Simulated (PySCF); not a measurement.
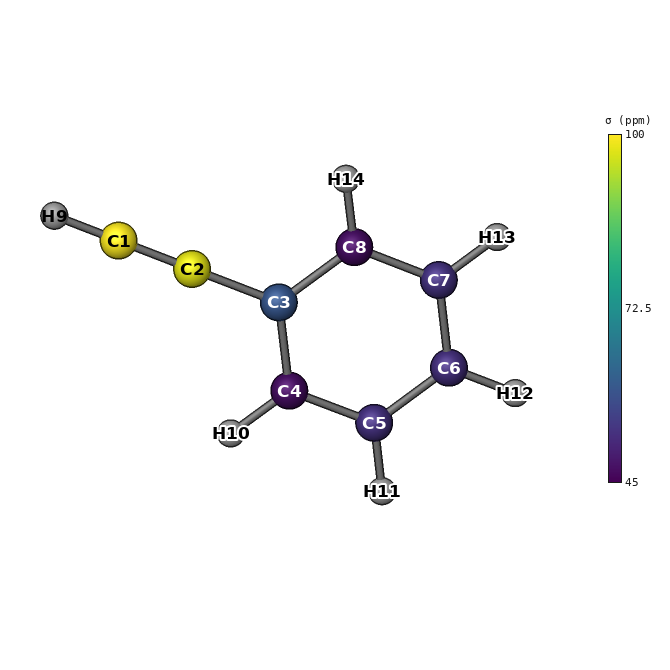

Atoms are coloured by their isotropic NMR shieldings (C only, the others grey). Computed geometry: GFN2-xTB optimisation. No frequency run is at hand to confirm it as a minimum. Level of theory: GIAO PBE0/pcSseg-1 NMR shielding, non-relativistic, gas phase (PySCF 2.14.0).

**Which C atom is the most shielded (lowest chemical shift)?**

C1 (99.6 ppm).

**Which C atom is the least shielded (highest chemical shift)?**

C4, C8 (47.2 to 47.3 ppm).

**How wide is the range of C shifts?**

52.4 ppm.

List the isotropic NMR shieldings of the C atoms.

```csv
atom,σ (ppm)
C1,99.6
C2,97.7
C3,60.0
C4,47.3
C5,53.1
C6,52.9
C7,53.2
C8,47.2
```

Run time: the PBE0/pcSseg-1 NMR shielding run behind this (14 atoms in its input) took 17 s on one thread (processor not recorded).
